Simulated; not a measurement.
**A two-dimensional sheet of W₂N of the M2X type: thickness against lattice constant**

A grid of calculations on a two-dimensional sheet of W₂N of the M2X type (3 atoms in the cell), to see where the energy is lowest and how it rises around there.

Computed with an electronic-structure code (DFT PBE+D3(BJ), scalar-relativistic, plane waves, PAW, unless a step's input says otherwise).

17 further runs of the same task are left out: 17 set aside as unsound or not needed. Runs told in other sessions of the task aren't counted.

## 1. Starting point

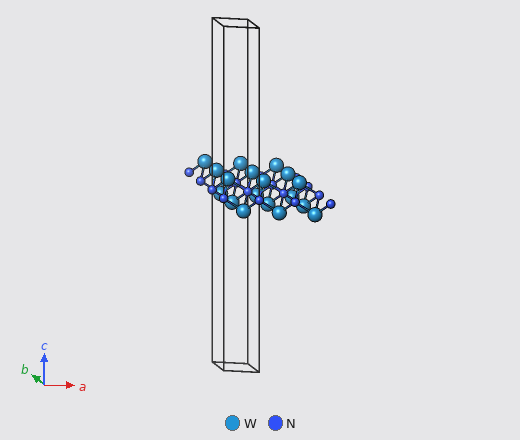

The starting structure, seen slightly off an axis (tungsten blue, nitrogen blue). 3×3×1 cells are drawn. Atoms on the faces are drawn again on the opposite ones.

Structure file:

```cif
data_structure
_symmetry_space_group_name_H-M 'P 1'
_symmetry_Int_Tables_number 1
_cell_length_a 3.0786
_cell_length_b 3.0786
_cell_length_c 30.0000
_cell_angle_alpha 90.000
_cell_angle_beta 90.000
_cell_angle_gamma 120.000
_cell_volume 246.23
loop_
_atom_site_label
_atom_site_type_symbol
_atom_site_fract_x
_atom_site_fract_y
_atom_site_fract_z
_atom_site_occupancy
W1 W 0.33333 0.66667 0.54138 1
W2 W 0.66667 0.33333 0.45862 1
N1 N 0.00000 0.00000 0.50000 1
```

## 2. Quick check of gap, pressure and forces

Input file input.yaml:

```yaml
crystal:
  lattice:
    - [3.07856, 0.0, 0.0]
    - [-1.53928, 2.6661111671, 0.0]
    - [0.0, 0.0, 30.0]
  atoms:
    - { symbol: W, position: [0.3333333333, 0.6666666667, 0.541379635] }
    - { symbol: W, position: [0.6666666667, 0.3333333333, 0.458620365] }
    - { symbol: "N", position: [0.0, 0.0, 0.5] }
  periodic: [true, true, false]
basis:
  ecutwfc: 420
kpoints:
  mp_grid: { grid: [6, 6, 1] }
hamiltonian:
  xc: pbe
  pseudopotentials: { kind: paw, paw: { folder: soft_1 } }
  dispersion: d3bj
scf:
  occupations: { method: gaussian, width: 0.1 }
output:
  forces: true
  stress: true
  eigenvalues: true
```

Launch:

```console
> dft run input.yaml --threads 1 --pin off --max-ram 3072MiB --backend cpu --events-out ev --progress --plain --runs-dir out
```

The program printed, cut to the lines that bear on the results:

```text
[...]
SCF converged after 9 iterations
Free energy (F): -21152.687408 eV
[...]
E sigma→0 (E₀):  -21152.677559 eV
Entropy (-TS):   -0.019698 eV (-6.566 meV/atom)
Fermi energy:    -5.220443 eV
[...]
--- Forces (eV/Å), atoms counted from 1 ---
  atom   1  W      0.00000000    -0.00000000    -0.33710225
  atom   2  W      0.00000000     0.00000000     0.33710225
  atom   3  N      0.00000000     0.00000000     0.00000000
[...]
--- 2D stress c σ (N/m, compression-positive) ---
      -21.482007       0.000000       0.000000
        0.000000     -21.482007       0.000000
        0.000000       0.000000       0.000000
  P = ½ c Tr σ = -21.4820 N/m
--- Band table (eV; the first three rows and the last of 7) ---
  k-point 0: bands = ["-80.2543", "-80.2308", "-44.7395", "-44.3757", "-44.1829", "-44.1829", "-44.1443", "-44.1443", "-22.9650", "-14.1061", "-11.7066", "-11.7066", "-8.6476", "-6.8858", "-6.6861", "-6.6861", "-6.3663", "-5.1063", "-5.1063", "-4.7883", "-4.4239"]
[...]
```

It took 2.7 s on 1 thread of Arm Neoverse V2, shared host; peak memory 0.41 GiB.

From the probe: largest force 0.34 eV/Å, gap on this mesh none (metal). The gap decides the next run's mesh: 15×15×1 points.

## 3. Full relaxation

Changes to input.yaml since step 2:

```diff
@@ -13,3 +13,3 @@
 kpoints:
-  mp_grid: { grid: [6, 6, 1] }
+  mp_grid: { grid: [15, 15, 1] }
 hamiltonian:
@@ -24 +24,6 @@
   eigenvalues: true
+relax:
+  adjacent_minimum: "off"
+  f_tol: 0.005
+  max_steps: 80
+  cell: { stress_2d_tol: 0.02 }
```

Launch:

```console
> dft run input.yaml --threads 1 --pin off --max-ram 3072MiB --backend cpu --events-out ev --progress --plain --runs-dir out
```

The program printed:

```text
Warning: RAYON_NUM_THREADS=1 ignored (pool sized by the plan → 1); use --threads N
Engine: dft, aarch64-unknown-linux-gnu
Pseudopotentials: kind: paw
Pseudopotential: W, paw, valence charge 14, recommended cutoff 420 eV (normal), <dir>
Pseudopotential: N, paw, valence charge 5, recommended cutoff 420 eV (normal), <dir>
Functional definition: PBE
  parameter kappa = 0.804
  parameter beta = 0.06672455060314922
  exchange = pbe_x(kappa = kappa, mu = beta*pi^2/3)
  correlation = pbe_c(beta = beta)
Crystal: 3 atoms, lattice volume = 246.233 Å³
Basis set: ecut = 420 eV, 4805 PW (Γ), exchange–correlation on 48×48×432 points (8 copies of the dense FFT grid, shifted against one another)
Bands: 21, of which v1, the nominal top of the filled ones, is band 17 counted from 1 (16 counted from 0)
Symmetry: 12 space group operations
Space group: P-3m1 (ITA 164), of the structure as read, at distance tolerance 6.3e-5 Å
k-points: 27 of 225
Non-local potential: W, projectors of the file, l = 0: 3, l = 1: 2, l = 2: 2, l = 3: 1
Non-local potential: N, projectors of the file, l = 0: 2, l = 1: 2, l = 2: 1
PAW form: soft (Blöchl's): semilocal exchange-correlation on the pseudo side does not see the compensation charge
PAW one-centre angular grid: W, 590 points (default); XC on 64 Gauss nodes
PAW one-centre angular grid: N, 110 points (default); XC on 64 Gauss nodes
Initial density: superposition of atomic densities (neutral atoms: chi_scale 0, normalization atom)
Initial wavefunctions: pseudopotential atomic-orbital guess
Functional: x = pbe(κ = 0.804, μ = 0.2195149727645171), c = pbe(β = 0.06672455060314922)
SCF iter   1: F=—  HF=-21154.586174 eV  |F-HF|=—  |Δ(HF+E_count)|=         —  Δρ=4.80e-2  dr2=9.07e0  ethr=3.10e-3  ⟨swp⟩=12.2  Hψ=4445  notcnv=0
preconditioner: auto → LDOS  [metal: Δε(μ)=0.032 eV  Ē_g=6.088 eV  σ=0.100 eV  W_gap=0.18  n_scr=18 (ndim 8)  ℏωp=9.2 eV  f_vac=0.753  D(μ)=2.31/eV (n_scr^D=12)  β→1.0]
SCF iter   2: F=—  HF=-21153.480490 eV  |F-HF|=—  |Δ(HF+E_count)|=    1.11e0  Δρ=3.90e-2  dr2=4.29e0  ethr=3.10e-3  ⟨swp⟩=4.3  Hψ=1794  notcnv=0  defer=12
SCF iter   3: F=—  HF=-21152.721778 eV  |F-HF|=—  |Δ(HF+E_count)|=   7.59e-1  Δρ=4.33e-3  dr2=5.53e-2  ethr=3.10e-3  ⟨swp⟩=3.7  Hψ=1453  notcnv=0  defer=8
SCF iter   4: F=—  HF=-21152.725416 eV  |F-HF|=—  |Δ(HF+E_count)|=   3.64e-3  Δρ=9.97e-4  dr2=1.38e-3  ethr=1.68e-4  ⟨swp⟩=2.8  Hψ=1336  notcnv=0  defer=10
SCF iter   5: F=—  HF=-21152.724968 eV  |F-HF|=—  |Δ(HF+E_count)|=   4.48e-4  Δρ=2.15e-4  dr2=1.29e-4  ethr=4.19e-6  ⟨swp⟩=3.9  Hψ=1374  notcnv=0  defer=10
SCF iter   6: F=—  HF=-21152.725031 eV  |F-HF|=—  |Δ(HF+E_count)|=   6.29e-5  Δρ=9.65e-5  dr2=3.24e-5  ethr=3.90e-7  ⟨swp⟩=3.7  Hψ=1312  notcnv=0  defer=10
SCF iter   7: F=—  HF=-21152.725155 eV  |F-HF|=—  |Δ(HF+E_count)|=   1.24e-4  Δρ=2.80e-5  dr2=1.67e-6  ethr=9.82e-8  ⟨swp⟩=3.7  Hψ=1198  notcnv=0  defer=10
SCF iter   8: F=—  HF=-21152.725157 eV  |F-HF|=—  |Δ(HF+E_count)|=   1.84e-6  Δρ=5.00e-6  dr2=1.33e-7  ethr=5.05e-9  ⟨swp⟩=3.2  Hψ=1188  notcnv=0  defer=10
SCF iter   9: F=-21152.725157 eV  HF=-21152.725157 eV  |F-HF|=6.72e-9  |Δ(HF+E_count)|=   9.06e-8  Δρ=1.91e-6  dr2=9.57e-9  ethr=3.03e-10  ⟨swp⟩=14.8  Hψ=3728  notcnv=0
SCF 1 converged in 9 iterations: F = -21152.725157 eV  dr2 = 9.57e-9
relax step   1: F+E_penalty+E_count = -21152.72515712 eV  Δ(F+E_penalty+E_count) = +0.000e0 eV  max|allowed force component| = 6.951e-1 eV/Å  Δτ_max = 0.0000 Å  P = -20.773 N/m  Ω = 246.233 Å³  fix = [c, alpha, beta]  reactions: c -0.000 N/m  (9 SCF iters, dr2 threshold 1.00e-7 eV, accepted)
Crystal: 3 atoms, lattice volume = 222.439 Å³
Basis set: ecut = 420 eV, 4313 PW (Γ), exchange–correlation on 48×48×432 points (8 copies of the dense FFT grid, shifted against one another)
Initial density: handed on by an earlier stage of this run
Initial wavefunctions: those handed on with the density
iter 1 solved again at ethr=5.58e-4 eV; its pass at ethr=3.10e-3 eV (dr2=1.84e-1 eV) is discarded
SCF iter   1: F=—  HF=-21153.570060 eV  |F-HF|=—  |Δ(HF+E_count)|=         —  Δρ=8.80e-3  dr2=1.86e-1  ethr=5.58e-4  ⟨swp⟩=2.1  Hψ=5740  notcnv=0
preconditioner: auto → LDOS  [metal: Δε(μ)=0.044 eV  Ē_g=7.556 eV  σ=0.100 eV  W_gap=0.24  n_scr=18 (ndim 8)  ℏωp=10.3 eV  f_vac=0.755  D(μ)=1.72/eV (n_scr^D=10)  β→1.0]
SCF iter   2: F=—  HF=-21153.535421 eV  |F-HF|=—  |Δ(HF+E_count)|=   3.46e-2  Δρ=5.65e-3  dr2=5.92e-2  ethr=5.58e-4  ⟨swp⟩=3.1  Hψ=1252  notcnv=0
SCF iter   3: F=—  HF=-21153.520460 eV  |F-HF|=—  |Δ(HF+E_count)|=   1.50e-2  Δρ=6.67e-4  dr2=9.46e-4  ethr=1.80e-4  ⟨swp⟩=2.7  Hψ=1276  notcnv=0  defer=5
SCF iter   4: F=—  HF=-21153.520513 eV  |F-HF|=—  |Δ(HF+E_count)|=   5.29e-5  Δρ=1.98e-4  dr2=1.97e-4  ethr=2.87e-6  ⟨swp⟩=3.9  Hψ=1431  notcnv=0  defer=5
SCF iter   5: F=—  HF=-21153.520625 eV  |F-HF|=—  |Δ(HF+E_count)|=   1.13e-4  Δρ=4.68e-5  dr2=1.49e-5  ethr=5.97e-7  ⟨swp⟩=3.6  Hψ=1047  notcnv=0  defer=5
SCF iter   6: F=—  HF=-21153.520629 eV  |F-HF|=—  |Δ(HF+E_count)|=   3.25e-6  Δρ=1.65e-5  dr2=1.00e-6  ethr=4.51e-8  ⟨swp⟩=3.3  Hψ=1143  notcnv=0  defer=5
SCF iter   7: F=-21153.520629 eV  HF=-21153.520629 eV  |F-HF|=2.69e-8  |Δ(HF+E_count)|=   1.14e-7  Δρ=5.02e-6  dr2=7.11e-8  ethr=9.09e-10  ⟨swp⟩=15.7  Hψ=3984  notcnv=0
SCF 2 converged in 7 iterations: F = -21153.520629 eV  dr2 = 7.11e-8
relax step   2: F+E_penalty+E_count = -21153.52062856 eV  Δ(F+E_penalty+E_count) = -7.955e-1 eV  max|allowed force component| = 8.748e-1 eV/Å  Δτ_max = 0.0284 Å  P = -9.127 N/m  Ω = 222.439 Å³  energy of the carried Pulay correction = +5.016e-3 eV  fix = [c, alpha, beta]  reactions: c -0.000 N/m  (7 SCF iters, dr2 threshold 3.00e-7 eV, accepted)
Crystal: 3 atoms, lattice volume = 200.428 Å³
Basis set: ecut = 420 eV, 3953 PW (Γ), exchange–correlation on 48×48×432 points (8 copies of the dense FFT grid, shifted against one another)
iter 1 solved again at ethr=4.98e-4 eV; its pass at ethr=3.10e-3 eV (dr2=1.64e-1 eV) is discarded
SCF iter   1: F=—  HF=-21153.942344 eV  |F-HF|=—  |Δ(HF+E_count)|=         —  Δρ=9.74e-3  dr2=1.65e-1  ethr=4.98e-4  ⟨swp⟩=2.0  Hψ=6184  notcnv=0
preconditioner: auto → LDOS  [metal: Δε(μ)=0.012 eV  Ē_g=7.659 eV  σ=0.100 eV  W_gap=0.07  n_scr=18 (ndim 8)  ℏωp=10.8 eV  f_vac=0.745  D(μ)=2.52/eV (n_scr^D=14)  β→1.0]
SCF iter   2: F=—  HF=-21153.911892 eV  |F-HF|=—  |Δ(HF+E_count)|=   3.05e-2  Δρ=5.03e-3  dr2=6.20e-2  ethr=4.98e-4  ⟨swp⟩=3.7  Hψ=1464  notcnv=0
SCF iter   3: F=—  HF=-21153.895105 eV  |F-HF|=—  |Δ(HF+E_count)|=   1.68e-2  Δρ=1.09e-3  dr2=2.79e-3  ethr=1.88e-4  ⟨swp⟩=3.8  Hψ=1552  notcnv=0  defer=12
SCF iter   4: F=—  HF=-21153.895018 eV  |F-HF|=—  |Δ(HF+E_count)|=   8.66e-5  Δρ=3.22e-4  dr2=4.43e-4  ethr=8.44e-6  ⟨swp⟩=3.3  Hψ=1331  notcnv=0  defer=12
SCF iter   5: F=—  HF=-21153.894973 eV  |F-HF|=—  |Δ(HF+E_count)|=   4.53e-5  Δρ=8.14e-5  dr2=3.64e-5  ethr=1.34e-6  ⟨swp⟩=3.8  Hψ=1089  notcnv=0  defer=12
SCF iter   6: F=—  HF=-21153.895117 eV  |F-HF|=—  |Δ(HF+E_count)|=   1.44e-4  Δρ=3.32e-5  dr2=2.95e-6  ethr=1.10e-7  ⟨swp⟩=3.5  Hψ=1277  notcnv=0  defer=12
iter 7 did not close the SCF: its close was put off until two iterations running show no level that it waits for move by more than its bar (scf_convergence_deferred on its scf_iter line)
SCF iter   7: F=-21153.895117 eV  HF=-21153.895117 eV  |F-HF|=1.10e-7  |Δ(HF+E_count)|=   2.06e-7  Δρ=8.12e-6  dr2=2.80e-7  ethr=9.09e-10  ⟨swp⟩=14.1  Hψ=4672  notcnv=0
iter 8 did not close the SCF: its close was put off until two iterations running show no level that it waits for move by more than its bar (scf_convergence_deferred on its scf_iter line)
SCF iter   8: F=-21153.895117 eV  HF=-21153.895117 eV  |F-HF|=9.40e-9  |Δ(HF+E_count)|=   2.59e-7  Δρ=3.25e-6  dr2=1.36e-8  ethr=8.49e-10  ⟨swp⟩=5.0  Hψ=2746  notcnv=0
SCF iter   9: F=-21153.895117 eV  HF=-21153.895117 eV  |F-HF|=3.36e-9  |Δ(HF+E_count)|=   1.16e-8  Δρ=4.18e-7  dr2=2.30e-10  ethr=4.12e-11  ⟨swp⟩=4.0  Hψ=2607  notcnv=0
the search or the solves at the SCF's close seem to have found levels that the self-consistency loop had missed (the run counts 1). By its estimate they hold under 1e-12 electrons; where the run keeps them, the occupations were computed again with them
SCF 3 converged in 9 iterations: F = -21153.895117 eV  dr2 = 2.30e-10
relax step   3: F+E_penalty+E_count = -21153.89511733 eV  Δ(F+E_penalty+E_count) = -3.745e-1 eV  max|allowed force component| = 7.836e-1 eV/Å  Δτ_max = 0.1302 Å  P = +2.465 N/m  Ω = 200.428 Å³  energy of the carried Pulay correction = +1.013e-2 eV  fix = [c, alpha, beta]  reactions: c +0.000 N/m  (9 SCF iters, dr2 threshold 3.00e-7 eV, accepted)
[... 11 lines left out ...]
relax step   4: F+E_penalty+E_count = -21153.93835230 eV  Δ(F+E_penalty+E_count) = -4.323e-2 eV  max|allowed force component| = 1.325e-1 eV/Å  Δτ_max = 0.0592 Å  P = +1.869 N/m  Ω = 197.129 Å³  energy of the carried Pulay correction = +1.094e-2 eV  fix = [c, alpha, beta]  reactions: c +0.000 N/m  (6 SCF iters, dr2 threshold 3.00e-7 eV, accepted)
[... 10 lines left out ...]
relax step   5: F+E_penalty+E_count = -21153.94022263 eV  Δ(F+E_penalty+E_count) = -1.870e-3 eV  max|allowed force component| = 5.029e-2 eV/Å  Δτ_max = 0.0023 Å  P = -0.788 N/m  Ω = 199.101 Å³  energy of the carried Pulay correction = +1.046e-2 eV  fix = [c, alpha, beta]  reactions: c -0.000 N/m  (5 SCF iters, dr2 threshold 3.00e-7 eV, accepted)
[... 9 lines left out ...]
relax step   6: F+E_penalty+E_count = -21153.94089678 eV  Δ(F+E_penalty+E_count) = -6.741e-4 eV  max|allowed force component| = 1.636e-3 eV/Å  Δτ_max = 0.0003 Å  P = -0.011 N/m  Ω = 198.490 Å³  energy of the carried Pulay correction = +1.061e-2 eV  fix = [c, alpha, beta]  reactions: c -0.000 N/m  (4 SCF iters, dr2 threshold 3.00e-7 eV, accepted)
[... 13 lines left out ...]
relax step   7: F+E_penalty+E_count = -21153.93671619 eV  Δ(F+E_penalty+E_count) = +4.181e-3 eV  max|allowed force component| = 3.680e-4 eV/Å  Δτ_max = 0.0000 Å  P = -0.102 N/m  Ω = 198.490 Å³  fix = [c, alpha, beta]  reactions: c -0.000 N/m  stress off target by 1.02e-1 N/m on what of the cell is left free  SCF on the basis re-selected at this cell (its energy is not comparable with the rows above)  (8 SCF iters)
[... 9 lines left out ...]
relax step   8: F+E_penalty+E_count = -21153.93675477 eV  Δ(F+E_penalty+E_count) = -3.858e-5 eV  max|allowed force component| = 3.678e-5 eV/Å  Δτ_max = 0.0004 Å  P = +0.001 N/m  Ω = 198.383 Å³  energy of the carried Pulay correction = +2.757e-5 eV  fix = [c, alpha, beta]  reactions: c +0.000 N/m  (4 SCF iters, dr2 threshold 1.67e-8 eV, accepted)
iter 1 solved again at ethr=1.59e-7 eV; its pass at ethr=3.10e-3 eV (dr2=5.25e-5 eV) is discarded
SCF iter   1: F=—  HF=-21153.936614 eV  |F-HF|=—  |Δ(HF+E_count)|=         —  Δρ=1.36e-6  dr2=6.72e-9  ethr=1.59e-7  ⟨swp⟩=7.3  Hψ=7726  notcnv=0
eigensolver tolerance schedule: the retry pair's looser diagonalisation over-reported the residual by 7816.67 of it (diagonalisation noise at 0.67 of the residual, at the tolerance the schedule requests for it); recorded, not acted on — ethr = c·dr2/N_el stays at c = 1.0e-1
SCF iter   2: F=—  HF=-21153.936727 eV  |F-HF|=—  |Δ(HF+E_count)|=   1.13e-4  Δρ=5.56e-7  dr2=6.43e-10  ethr=2.04e-11  ⟨swp⟩=6.8  Hψ=2490  notcnv=0
SCF iter   3: F=—  HF=-21153.936727 eV  |F-HF|=—  |Δ(HF+E_count)|=   2.89e-9  Δρ=1.63e-7  dr2=1.12e-10  ethr=1.95e-12  ⟨swp⟩=3.9  Hψ=1403  notcnv=0
SCF iter   4: F=—  HF=-21153.936727 eV  |F-HF|=—  |Δ(HF+E_count)|=  6.77e-10  Δρ=6.57e-8  dr2=4.24e-12  ethr=1.00e-12  ⟨swp⟩=3.8  Hψ=955  notcnv=0
SCF iter   5: F=-21153.936727 eV  HF=-21153.936727 eV  |F-HF|=0.00e0  |Δ(HF+E_count)|=  1.09e-11  Δρ=1.99e-8  dr2=5.64e-13  ethr=1.00e-12  ⟨swp⟩=15.7  Hψ=4398  notcnv=0
SCF 9 converged in 5 iterations: F = -21153.936727 eV  dr2 = 5.64e-13
relax step   9: F+E_penalty+E_count = -21153.93672711 eV  Δ(F+E_penalty+E_count) = +2.767e-5 eV  max|allowed force component| = 1.569e-5 eV/Å  Δτ_max = 0.0000 Å  P = +0.001 N/m  Ω = 198.383 Å³  fix = [c, alpha, beta]  reactions: c +0.000 N/m  stress off target by 6.17e-4 N/m on what of the cell is left free  SCF on the basis re-selected at this cell (its energy is not comparable with the rows above)  (5 SCF iters)
basis re-selected at this cell: Δ(F+E_penalty+E_count) = +2.767e-5 eV, ΔP = -0.000 N/m vs the last step (what re-selecting the basis moved, of the pressure what is left beyond the Pulay correction that the steps carried, after the strain that the cell walked since its last selection, with what the two solves' SCF thresholds leave and, on support functions, any second-order correction that the steps lacked; it is no measure of the basis error at this ecutwfc). This SCF's stress stands 6.17e-4 N/m from its target on what of the cell is left free (relax.cell.stress_2d_tol is 2.00e-2 N/m) and its largest allowed force component is 1.57e-5 eV/Å (relax.f_tol is 5.00e-3 eV/Å): within both
SCF converged after 5 iterations
Free energy (F): -21153.936727 eV
Harris-Foulkes:  -21153.936727 eV  (|F-HF|=0.00e0)
Internal energy: -21153.925273 eV  (E = F + TS)
E sigma→0 (E₀):  -21153.931000 eV
Entropy (-TS):   -0.011454 eV (-3.818 meV/atom)
Fermi energy:    -5.303926 eV
--- Per-component energies (eV) ---
  E_band       = -1032.475245
  E_kinetic    = 971.079598
  E_local      = -88579.122379  (includes V_loc(G=0)·N_el)
  E_nonlocal   = -15.117379
  E_hartree    = 43734.989869
  E_xc         = -592.282223
  E_vxc        = -534.684882  (∫ρ·V_xc dr)
  E_paw        = -17283.509688  (= ΣΔE_a)
  E_vpaw       = -344.610971  (= ΣTr[D̂ρ^β])
  E_aug_tail   = 0.001125  (compensation charges beyond the density's cutoff)
  E_ewald      = 40611.009029
  E_disp       = -0.973226  (pairwise vdW)
  E_smearing   = -0.011454  (= −TS)
  E_closure    = 0.000000  (closes the sum)
  Σ components = -21153.936727   (vs F -21153.936727, Δ=0.00e0)
--- Forces (eV/Å), atoms counted from 1 ---
  atom   1  W      0.00000000     0.00000000    -0.00001569
  atom   2  W     -0.00000000    -0.00000000     0.00001569
  atom   3  N      0.00000000     0.00000000     0.00000000
  max |Σ_I F_I| component: 9.25e-18 eV/Å
--- 2D stress c σ (N/m, compression-positive) ---
        0.000617       0.000000       0.000000
        0.000000       0.000617       0.000000
        0.000000       0.000000       0.000000
  P = ½ c Tr σ = 0.0006 N/m
--- Band table (eV; the first three rows and the last of 27) ---
  k-point 0: bands = ["-79.9017", "-79.8939", "-44.5274", "-44.3053", "-43.4303", "-43.4303", "-43.4239", "-43.4239", "-23.2066", "-14.6466", "-10.7898", "-9.8447", "-9.8447", "-6.7170", "-6.6020", "-6.5197", "-6.3169", "-6.3169", "-4.6248", "-4.6248", "-3.5273"]
  k-point 1: bands = ["-79.8971", "-79.8894", "-44.5167", "-44.2987", "-43.4866", "-43.4789", "-43.4438", "-43.4353", "-23.1444", "-14.4887", "-10.6595", "-10.1039", "-9.8446", "-7.1304", "-6.6093", "-6.5792", "-6.1403", "-6.0388", "-4.8210", "-4.6555", "-3.4319"]
  k-point 2: bands = ["-79.8839", "-79.8767", "-44.4862", "-44.2801", "-43.6435", "-43.6321", "-43.4810", "-43.4682", "-22.9700", "-14.0651", "-10.9529", "-10.0729", "-9.8696", "-7.7880", "-6.8726", "-6.4332", "-5.8097", "-5.6197", "-5.0509", "-4.5960", "-3.2912"]
  k-point 26: bands = ["-79.7776", "-79.7776", "-44.3224", "-44.2735", "-44.2735", "-44.2692", "-44.1604", "-44.1604", "-21.5252", "-13.1649", "-13.1649", "-12.3989", "-6.9843", "-6.9213", "-6.9213", "-6.6836", "-4.6874", "-4.6874", "-2.9178", "-2.9178", "-2.3057"]
--- Relaxed structure (7 steps of the walk, 7 accepted, 2 SCFs on fresh bases) ---
  F+E_penalty+E_count = -21153.93672711 eV   max|allowed force component| = 1.569e-5 eV/Å   (the final SCF, on the basis selected at the relaxed cell)
  cell:  # Å, volume = 198.3833 Å³
    - [2.7632908656654855, -2.018046257333604e-33, -7.496312391038433e-82]
    - [-1.3816454328327428, 2.393080087711803, -5.24784090540058e-81]
    - [-7.305018311485975e-81, -6.326806542461441e-80, 30.0]
  atoms:
    - { symbol: W, position: [0.33333333333333337, 0.6666666666666667, 0.5487209097598342] }
    - { symbol: W, position: [0.6666666666666666, 0.33333333333333337, 0.45127909024016577] }
    - { symbol: N, position: [-3.722464642608366e-34, -2.648705431564852e-34, 0.5] }
```

Run time: 73 s. Hardware: 1 thread of Arm Neoverse V2, shared host; peak memory 0.51 GiB.

Relaxation path:

```
step  energy from step 1 (eV/cell)  largest force component (eV/Å)  pressure (GPa)  volume (Å³)
   1                        0.0000                          0.6951             n/a       246.23
   2                       -0.7955                          0.8748             n/a       222.44
   3                       -1.1700                          0.7836             n/a       200.43
   4                       -1.2132                          0.1325             n/a       197.13
   5                       -1.2151                          0.0503             n/a       199.10
   6                       -1.2157                          0.0016             n/a       198.49
   7                       -1.2116                          0.0004             n/a       198.49
   8                       -1.2116                          0.0000             n/a       198.38
   9                       -1.2116                          0.0000             n/a       198.38
```

Step 1 is the start. Steps 7, 9 each repeat the geometry before them on a plane-wave basis chosen anew, so the energy can jump there without any move.

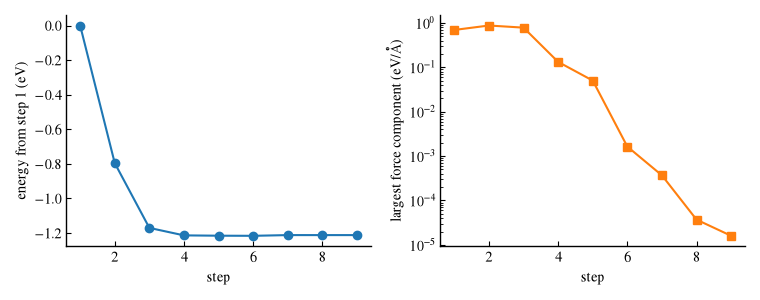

Energy and largest force along the relaxation.

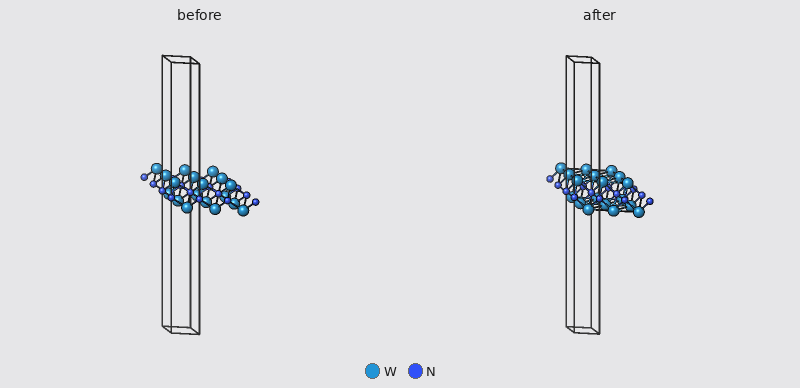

The structure before (left) and after (right) the relaxation, drawn at the same scale.

|  | before | after | change |
| --- | --- | --- | --- |
| a (Å) | 3.079 | 2.763 | -10.2 % |
| b (Å) | 3.079 | 2.763 | -10.2 % |
| shortest distance (Å) | 2.168 | 2.164 | -0.2 % |
| space group (0.01 Å) | P-3m1 | P-3m1 | same |

Forces and stress were held to the start's 12 operations: a distortion of lower symmetry was not tested.

[end of part 1 of 3]
